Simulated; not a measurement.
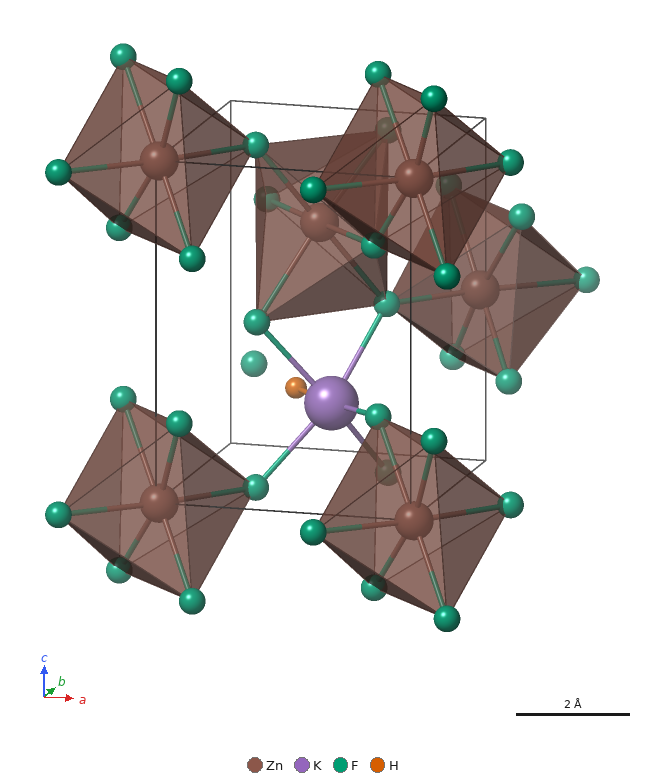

**Figure 1.** The structure as given in the input (polyhedral view of the cell of the calculation, seen slightly off an axis; polyhedra are completed across the faces of the cell).

**Single-point calculation, with input and output: Zn₃KF₈H (charge −1)**

- system: Zn₃KF₈H (defect cell, 13 atoms in the cell, total charge −1)
- method: DFT, PBEsol, PAW, plane waves

Figures and captions count atoms from 1; the log counts them from 0 in places.

**Input**
```yaml
crystal:
  lattice:
    - [4.717118, 0.000000, 0.000000]
    - [0.000000, 4.717118, 0.000000]
    - [0.000000, 0.000000, 6.257242]
  atoms:
    - { symbol: Zn, position: [0.007089, 0.018799, 0.995976] }
    - { symbol: Zn, position: [0.981837, 0.990068, 0.499543] }
    - { symbol: Zn, position: [0.491209, 0.514400, 0.754034] }
    - { symbol: K, position: [0.565160, 0.421334, 0.246626], spin: 0.125 }
    - { symbol: F, position: [0.303211, 0.300732, 0.008069], spin: 0.125 }
    - { symbol: F, position: [0.306554, 0.305170, 0.490221], spin: 0.125 }
    - { symbol: F, position: [0.701251, 0.713936, 0.999648], spin: 0.125 }
    - { symbol: F, position: [0.701131, 0.696381, 0.495402], spin: 0.125 }
    - { symbol: F, position: [0.125856, 0.881819, 0.258484], spin: 0.125 }
    - { symbol: F, position: [0.199774, 0.803910, 0.756992] }
    - { symbol: F, position: [0.810688, 0.207737, 0.257003], spin: 0.125 }
    - { symbol: F, position: [0.798260, 0.196746, 0.758532] }
    - { symbol: H, position: [0.358952, 0.649540, 0.240942], spin: 0.125 }
kpoints:
  mp_grid: { grid: [2, 2, 2], shift: [0.5, 0.5, 0.5] }
hamiltonian:
  xc: pbesol
total_charge: -1
magnetization:
  spin_polarized: true
scf:
  occupations: { method: fermi_dirac, width: 0.01 }
output:
  forces: true
  eigenvalues: true
  populations: true
  charged_corrections: { epsilon: 9 }
  write_density: true
  write_potential: true
  elf: true
  volumetric_format: npy
```

Hardware: 8 threads of Intel Xeon, 14 GiB of memory available, shared host.

Launched with:
```bash
dft run in.yaml --threads 8 --pin off --max-ram 13300MiB --runs-dir r --events-out ev --progress --plain
```

**What the program printed**
```
Pseudopotentials: kind: paw
Functional definition: PBEsol
  exchange = pbesol_x
  correlation = pbesol_c
Crystal: 13 atoms, lattice volume = 139.231 Å³
Basis set: ecut = 420 eV, 2741 PW (Γ), exchange–correlation on 64×64×90 points (8 copies of the dense FFT grid, shifted against one another)
Bands: 65, of which v1, the nominal top of the filled ones, is band 52 counted from 1 (51 counted from 0)
Symmetry: 1 space group operations
Space group: P1 (ITA 1), of the structure as read, at distance tolerance 5.2e-5 Å
Magnetic group: BNS 1.1 (UNI 1), of the structure as read, at distance tolerance 5.2e-5 Å
k-points: 4 of 8 (time reversal used)
Non-local potential: Zn, projectors of the file, l = 0: 2, l = 1: 2, l = 2: 3, l = 3: 1
Non-local potential: K, projectors of the file, l = 0: 3, l = 1: 2, l = 2: 2
Non-local potential: F, projectors of the file, l = 0: 2, l = 1: 2, l = 2: 1
Non-local potential: H, projectors of the file, l = 0: 2, l = 1: 1
PAW form: soft (Blöchl's): semilocal exchange-correlation on the pseudo side does not see the compensation charge
PAW frozen core: Zn, regenerated for the run's functional, and the local potential with it (the file was generated under x = pbe(κ = 0.804, μ = 0.2195149727645171), c = pbe(β = 0.06672455060314922))
PAW frozen core: K, regenerated for the run's functional, and the local potential with it (the file was generated under x = pbe(κ = 0.804, μ = 0.2195149727645171), c = pbe(β = 0.06672455060314922))
PAW frozen core: F, regenerated for the run's functional, and the local potential with it (the file was generated under x = pbe(κ = 0.804, μ = 0.2195149727645171), c = pbe(β = 0.06672455060314922))
PAW one-centre angular grid: Zn, 590 points (default); XC on 64 Gauss nodes
PAW one-centre angular grid: K, 110 points (default); XC on 64 Gauss nodes
PAW one-centre angular grid: F, 110 points (default); XC on 64 Gauss nodes
PAW one-centre angular grid: H, 110 points (default); XC on 64 Gauss nodes
Initial density: superposition of atomic densities (chi_scale 0.1, normalization cell, long waves kept (reshape's long-wave potential 0.01 eV rms))
Starting moments: Σ|m| = 1 μB on 8 of 13 sites
Initial wavefunctions: pseudopotential atomic-orbital guess
Functional: x = pbesol(κ = 0.804, μ = 0.12345679012345678), c = pbesol(β = 0.046)
SCF iter   1: F=—  HF=-17777.364881 eV  |F-HF|=—  |Δ(HF+E_count)|=         —  Δρ=9.90e-2 (↑9.90e-2 ↓9.21e-2)  dr2=4.10e1  dr2_m=1.17e-1  M=0.000 μB ∫|m|=0.147 μB  β_m=0.30  ethr=3.10e-3  ⟨swp⟩=7.0  Hψ=2215  notcnv=0  defer=12
preconditioner: auto → Resta (q_TF=auto, 2.595 Å⁻¹)  ε∞=4.4  [insulator: Δε(μ)=0.875 eV  Ē_g=17.119 eV  σ=0.010 eV  W_gap=1.00  n_scr=36 (ndim 8)  ℏωp=31.6 eV  f_vac=0.050  D(μ)=0.00/eV (n_scr^D=0)  ε∞_Penn≈4.4]
spin=Collinear: Resta preconditioning applied to the charge; magnetization (m = ρ↑ − ρ↓) channel mixes plain (no charge-response kernel on spin).
SCF iter   2: F=—  HF=-17767.131669 eV  |F-HF|=—  |Δ(HF+E_count)|=    1.02e1  Δρ=4.26e-2 (↑4.26e-2 ↓4.01e-2)  dr2=9.36e0  dr2_m=6.09e-2  M=0.000 μB ∫|m|=0.126 μB  β_m=0.30  ethr=3.10e-3  ⟨swp⟩=3.0  Hψ=1100  notcnv=0  defer=56
SCF iter   3: F=—  HF=-17764.372870 eV  |F-HF|=—  |Δ(HF+E_count)|=    2.76e0  Δρ=1.74e-2 (↑1.44e-2 ↓1.74e-2)  dr2=1.13e0  dr2_m=3.23e-2  M=0.000 μB ∫|m|=0.108 μB  β_m=0.30  ethr=3.10e-3  ⟨swp⟩=3.0  Hψ=908  notcnv=0  defer=76
SCF iter   4: F=—  HF=-17763.848392 eV  |F-HF|=—  |Δ(HF+E_count)|=   5.24e-1  Δρ=7.92e-3 (↑6.94e-3 ↓7.92e-3)  dr2=2.37e-1  dr2_m=1.74e-2  M=0.000 μB ∫|m|=0.086 μB  β_m=0.30  ethr=1.10e-3  ⟨swp⟩=2.5  Hψ=868  notcnv=0  defer=68
SCF iter   5: F=—  HF=-17763.785352 eV  |F-HF|=—  |Δ(HF+E_count)|=   6.30e-2  Δρ=4.93e-3 (↑4.93e-3 ↓4.29e-3)  dr2=3.80e-2  dr2_m=9.38e-3  M=0.000 μB ∫|m|=0.069 μB  β_m=0.30  ethr=2.30e-4  ⟨swp⟩=2.8  Hψ=869  notcnv=0  defer=68
SCF iter   6: F=—  HF=-17763.799547 eV  |F-HF|=—  |Δ(HF+E_count)|=   1.42e-2  Δρ=2.68e-3 (↑2.68e-3 ↓2.65e-3)  dr2=1.37e-2  dr2_m=5.08e-3  M=0.000 μB ∫|m|=0.057 μB  β_m=0.30  ethr=3.69e-5  ⟨swp⟩=2.0  Hψ=980  notcnv=0  defer=68
SCF iter   7: F=—  HF=-17763.805744 eV  |F-HF|=—  |Δ(HF+E_count)|=   6.20e-3  Δρ=1.64e-3 (↑1.64e-3 ↓1.64e-3)  dr2=1.80e-3  dr2_m=2.78e-3  M=0.000 μB ∫|m|=0.047 μB  β_m=0.30  ethr=1.33e-5  ⟨swp⟩=2.5  Hψ=820  notcnv=0  defer=68
Mixer restart at iter 7: flushing history
spin-set hold released at iteration 7 (site moments contracting): the magnetisation degrees of freedom join the quasi-Newton model from the next iteration; the mixer history was flushed
SCF iter   8: F=—  HF=-17763.805706 eV  |F-HF|=—  |Δ(HF+E_count)|=   3.80e-5  Δρ=1.24e-3 (↑1.23e-3 ↓1.24e-3)  dr2=1.17e-3  dr2_m=1.54e-3  M=0.000 μB ∫|m|=0.039 μB  β_m=0.64  ethr=1.74e-6  ⟨swp⟩=2.0  Hψ=768  notcnv=0  defer=68
SCF iter   9: F=—  HF=-17763.806312 eV  |F-HF|=—  |Δ(HF+E_count)|=   6.06e-4  Δρ=3.19e-4 (↑3.19e-4 ↓2.92e-4)  dr2=1.78e-4  dr2_m=4.41e-5  M=0.000 μB ∫|m|=0.015 μB  β_m=0.57  ethr=1.13e-6  ⟨swp⟩=2.0  Hψ=820  notcnv=0  defer=68
SCF iter  10: F=—  HF=-17763.806294 eV  |F-HF|=—  |Δ(HF+E_count)|=   1.82e-5  Δρ=1.35e-4 (↑1.19e-4 ↓1.35e-4)  dr2=2.35e-5  dr2_m=1.56e-5  M=0.000 μB ∫|m|=0.011 μB  β_m=0.79  ethr=1.73e-7  ⟨swp⟩=2.0  Hψ=768  notcnv=0  defer=68
SCF iter  11: F=—  HF=-17763.806296 eV  |F-HF|=—  |Δ(HF+E_count)|=   2.91e-6  Δρ=5.78e-5 (↑5.78e-5 ↓3.56e-5)  dr2=4.18e-6  dr2_m=2.30e-6  M=0.000 μB ∫|m|=0.004 μB  β_m=0.85  ethr=2.28e-8  ⟨swp⟩=2.0  Hψ=836  notcnv=0  defer=68
SCF iter  12: F=—  HF=-17763.806303 eV  |F-HF|=—  |Δ(HF+E_count)|=   6.67e-6  Δρ=2.64e-5 (↑2.00e-5 ↓2.64e-5)  dr2=5.99e-7  dr2_m=5.70e-7  M=0.000 μB ∫|m|=0.002 μB  β_m=0.93  ethr=4.06e-9  ⟨swp⟩=2.2  Hψ=824  notcnv=0  defer=68
SCF iter  13: F=—  HF=-17763.806305 eV  |F-HF|=—  |Δ(HF+E_count)|=   1.75e-6  Δρ=1.38e-5 (↑1.38e-5 ↓1.10e-5)  dr2=3.01e-7  dr2_m=8.32e-8  M=0.000 μB ∫|m|=0.001 μB  β_m=0.85  ethr=5.82e-10  ⟨swp⟩=2.2  Hψ=862  notcnv=0  defer=68
SCF iter  14: F=—  HF=-17763.806305 eV  |F-HF|=—  |Δ(HF+E_count)|=   1.04e-7  Δρ=6.38e-6 (↑6.38e-6 ↓5.82e-6)  dr2=7.65e-8  dr2_m=1.57e-8  M=0.000 μB ∫|m|=0.000 μB  β_m=0.72  ethr=9.71e-11  ⟨swp⟩=14.0  Hψ=4242  notcnv=0
SCF iter  15: F=—  HF=-17763.806305 eV  |F-HF|=—  |Δ(HF+E_count)|=   1.81e-8  Δρ=2.17e-6 (↑2.17e-6 ↓2.06e-6)  dr2=5.87e-9  dr2_m=3.51e-9  M=0.000 μB ∫|m|=0.000 μB  β_m=0.86  ethr=7.43e-11  ⟨swp⟩=7.0  Hψ=2921  notcnv=0
SCF iter  16: F=—  HF=-17763.806305 eV  |F-HF|=—  |Δ(HF+E_count)|=   9.83e-9  Δρ=1.30e-6 (↑1.30e-6 ↓1.29e-6)  dr2=4.27e-9  dr2_m=5.17e-10  M=0.000 μB ∫|m|=0.000 μB  β_m=0.75  ethr=5.70e-12  ⟨swp⟩=7.0  Hψ=2667  notcnv=0
SCF iter  17: F=-17763.806305 eV  HF=-17763.806305 eV  |F-HF|=2.18e-10  |Δ(HF+E_count)|=  2.15e-10  Δρ=2.67e-7 (↑2.42e-7 ↓2.67e-7)  dr2=1.92e-10  dr2_m=4.87e-11  M=0.000 μB ∫|m|=0.000 μB  ethr=4.15e-12  ⟨swp⟩=7.0  Hψ=2560  notcnv=0
SCF 1 converged in 17 iterations: F = -17763.806305 eV  dr2 = 1.92e-10
  greatest PAW one-centre occupation: 0.996 electrons in one spin orbital (limit 2), on the Zn atom at site 0 (counted from 0), in its partial waves of l = 2
```

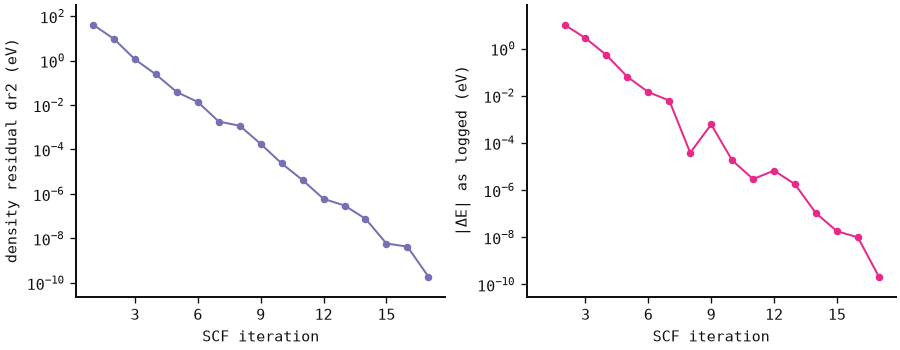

**Figure 2.** Convergence of the self-consistent field: density residual dr2 and size of the energy change against the SCF iteration. The residual falls at every step.

```
WARN: the starting moments were not kept: the SCF closed with an absolute magnetisation of 2.0e-5 μB, where they sum to 1 μB in size (8 sites). That is at most 0.1 of that sum. Measured as dr2_m measures the in/out step, that magnetisation stands 7.7e-11 eV from none, at or under the dr2_threshold of 1.0e-7 eV: it is no larger than a step whose dr2_m would equal this threshold. The system may hold
SCF converged after 17 iterations
Magnetization: 0.0000 μB (51.5000 up, 51.5000 down)
Absolute magnetization: 0.0000 μB (∫|ρ↑−ρ↓|, with the PAW one-centre terms)
Spin contamination: 0.0000 ħ² per cell (⟨S²⟩ above its minimum at these occupations)
Per-site moments (μB) at R_I (Å): [(-1.5542545901917307e-7, 0.7638976160131301), (-9.774680899712574e-8, 0.7141639458705994), (-5.582566171787363e-7, 0.799360913201415), (7.441223318771145e-7, 0.5986542453102661), (-3.1925640618663736e-7, 0.7961953553886509), (-3.4576530096793277e-7, 0.8364336736669624), (-2.9629928355338724e-7, 0.8403157545462808), (-2.878746055472132e-7, 0.79057923884101), (1.98
Free energy (F): -17763.806305 eV
Harris-Foulkes:  -17763.806305 eV  (|F-HF|=2.18e-10)
Internal energy: -17763.806305 eV  (E = F + TS)
E sigma→0 (E₀):  -17763.806305 eV
Fermi energy:    9.468157 eV
--- Per-component energies (eV) ---
  E_band       = -257.962746
  E_kinetic    = 2357.341347
  E_local      = -10556.248246  (includes V_loc(G=0)·N_el)
  E_nonlocal   = 2491.210733
  E_hartree    = 4201.328757
  E_xc         = -1189.197107
  E_vxc        = -1159.148259  (∫ρ·V_xc dr)
  E_paw        = -7715.128897  (= ΣΔE_a)
  E_vpaw       = -1793.790896  (= ΣTr[D̂ρ^β])
  E_aug_tail   = 0.014203  (compensation charges beyond the density's cutoff)
  E_ewald      = -7355.966587
  E_core_change = 2.839491  (= ΣΔE_core)
  E_smearing   = -0.000000  (= −TS)
  E_closure    = 0.000000  (closes the sum)
  E_deformation_potential = -13.349482  (in the stress; not in F)
  Σ components = -17763.806305   (vs F -17763.806305, Δ=0.00e0)
--- Forces (eV/Å), atoms counted from 1 ---
  atom   1  Zn    -0.38558793    -0.36618155    -1.63883065
  atom   2  Zn    -0.28647425     1.15133084     4.17621352
  atom   3  Zn     0.27293031    -0.36812337    -0.26997744
  atom   4  K    -10.39249731    11.39951712    -0.90091418
  atom   5  F     -1.89280030    -0.63750130    -3.05522527
  atom   6  F     -2.18471485    -0.93399584     3.24736932
  atom   7  F      0.49641637     1.08554843    -1.52151305
  atom   8  F      0.17087110     0.99550198     2.02631201
  atom   9  F      3.10614301    -2.89888023    -1.86289323
  atom  10  F     -0.21633452     0.19526274    -0.26902443
  atom  11  F     13.23389458   -11.56687370     0.55697304
  atom  12  F     -0.28563478     0.38363501    -0.39236590
  atom  13  H     -1.63621355     1.56076305    -0.09612404
  max |Σ_I F_I| component: 3.16e-6 eV/Å
--- Charged-cell corrections in eV (Makov–Payne, q = -1.000 e, ε = 9.000) ---
  F (periodic)     = -17763.806305  (uncorrected; the corrections below are reported, never added to it)
  E_corr1          = +0.425537  (monopole, q²α_M/2εL)
  F Makov-Payne    = -17763.380768  (F + E_corr1; no measured alignment; for a localised charge, not one spread in a band: unchecked)
--- Band table (eV; the first three rows and the last of 8) ---
  k-point 0 ↑: bands = ["-23.9609", "-18.6632", "-18.2025", "-17.4822", "-17.1647", "-16.9200", "-16.5875", "-16.4176", "-15.9483", "-7.5581", "-5.7806", "-5.5583", "-2.3654", "-1.9899", "-1.5231", "-1.3094", "-1.1374", "-0.6364", "-0.5443", "-0.3485", "-0.3033", "-0.1467", "0.0293", "0.1307", "0.2706", "0.3842", "0.6223", "0.7056", "0.8546", "0.9307", "1.0759", "1.1211", "1.2512", "1.4733", "1.6414", "1.8526", "1.9515", "2.1654", "2.3271", "2.4654", "2.5264", "2.5710", "2.6811", "2.7512", "2.8471", "3.2292", "3.3922", "3.5371", "3.9627", "4.1623", "4.2945", "9.2330", "10.3852", "12.1942", "12.7360", "13.4323", "14.3989", "14.6868", "15.0902", "15.5286", "15.8651", "16.6182", "17.0022", "17.3179", "17.7123"]
  k-point 1 ↑: bands = ["-23.9609", "-18.6628", "-18.2039", "-17.4699", "-17.1647", "-16.9563", "-16.5700", "-16.4002", "-15.9580", "-7.5583", "-5.7774", "-5.5612", "-2.3716", "-1.9878", "-1.5477", "-1.3186", "-1.1207", "-0.6344", "-0.5459", "-0.3432", "-0.2377", "-0.1035", "0.0528", "0.1599", "0.2090", "0.2895", "0.6957", "0.7425", "0.8401", "0.9241", "0.9775", "1.0361", "1.2697", "1.5316", "1.5724", "1.9895", "2.0128", "2.1498", "2.2969", "2.3847", "2.5007", "2.5907", "2.6809", "2.7322", "2.8925", "3.2183", "3.3274", "3.6484", "3.9560", "4.1529", "4.2807", "9.2345", "10.3823", "12.1725", "12.7660", "13.4139", "14.3534", "14.7669", "15.0849", "15.5491", "15.8170", "16.5891", "17.1178", "17.3653", "17.6902"]
  k-point 2 ↑: bands = ["-23.9584", "-18.8312", "-18.0080", "-17.4314", "-17.2251", "-16.9394", "-16.5539", "-16.4145", "-15.9559", "-7.7868", "-5.8121", "-5.5523", "-2.3485", "-1.5108", "-1.2413", "-1.1401", "-0.9539", "-0.8727", "-0.5626", "-0.4014", "-0.3315", "-0.2154", "-0.0428", "-0.0134", "0.2894", "0.4806", "0.6497", "0.7769", "0.9424", "1.0165", "1.0558", "1.1121", "1.3114", "1.4663", "1.7161", "1.8305", "1.9239", "1.9709", "2.1948", "2.4012", "2.5129", "2.5962", "2.7103", "2.8115", "2.9080", "3.0776", "3.2957", "3.4673", "3.7182", "3.8739", "4.1391", "9.6993", "10.8165", "11.8391", "12.4726", "13.7972", "14.1545", "14.9101", "15.1428", "15.3654", "15.9504", "16.2921", "16.5057", "17.6385", "17.8463"]
  k-point 3 ↓: bands = ["-23.9584", "-18.8303", "-18.0103", "-17.4311", "-17.2242", "-16.9375", "-16.5556", "-16.4160", "-15.9541", "-7.7869", "-5.8136", "-5.5522", "-2.3513", "-1.5186", "-1.2335", "-1.1211", "-0.9677", "-0.8892", "-0.5707", "-0.3653", "-0.3014", "-0.1798", "-0.0943", "-0.0146", "0.2773", "0.4984", "0.6278", "0.8048", "0.9246", "1.0005", "1.0415", "1.1381", "1.3267", "1.4242", "1.7617", "1.8060", "1.8973", "1.9283", "2.1797", "2.4073", "2.4851", "2.6286", "2.7184", "2.8089", "3.0353", "3.1239", "3.2418", "3.4453", "3.6798", "3.8629", "4.1451", "9.7072", "10.8249", "11.8931", "12.3866", "13.8394", "14.1420", "14.8824", "15.1278", "15.3606", "15.8663", "16.3485", "16.6351", "17.6778", "17.7961"]
--- Löwdin populations: 13 sites ---
  site symbol       q [e]    m [muB]
     0     Zn     10.5544    -0.0000
     1     Zn     10.5610    -0.0000
     2     Zn     10.5889    -0.0000
     3      K      7.9833    -0.0000
     4      F      7.7417    -0.0000
     5      F      7.7470    -0.0000
     6      F      7.7432    -0.0000
     7      F      7.7434    -0.0000
     8      F      7.6445     0.0000
     9      F      7.7218    -0.0000
    10      F      7.5789    -0.0000
    11      F      7.7087    -0.0000
    12      H      0.9338     0.0000
  spilling = 0.007274 (of n_electrons = 103.000000)
```

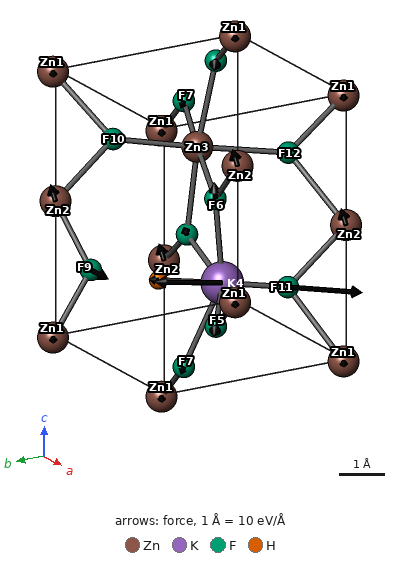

**Figure 3.** Forces on the atoms as black arrows (ball-and-stick view of the cell of the calculation, seen at an oblique angle; atoms are numbered from 1 in the order of the input); the smallest are left out. The largest act on F11 (17.59 eV/Å); K4 (15.45 eV/Å). 

**Results in brief**

- outcome: converged
- electrons treated: 103
- free energy: −17763.8063 eV
- Fermi energy: 9.468 eV
- largest force (length of the vector): 17.585 eV/Å
- wall time: 2.6 s (CPU time 16 s)
- peak memory: 0.69 GiB

**Notes**

The program warns: some starting moments were not kept. The k-point mesh is coarse for a cell of this size, so the results may not be converged.
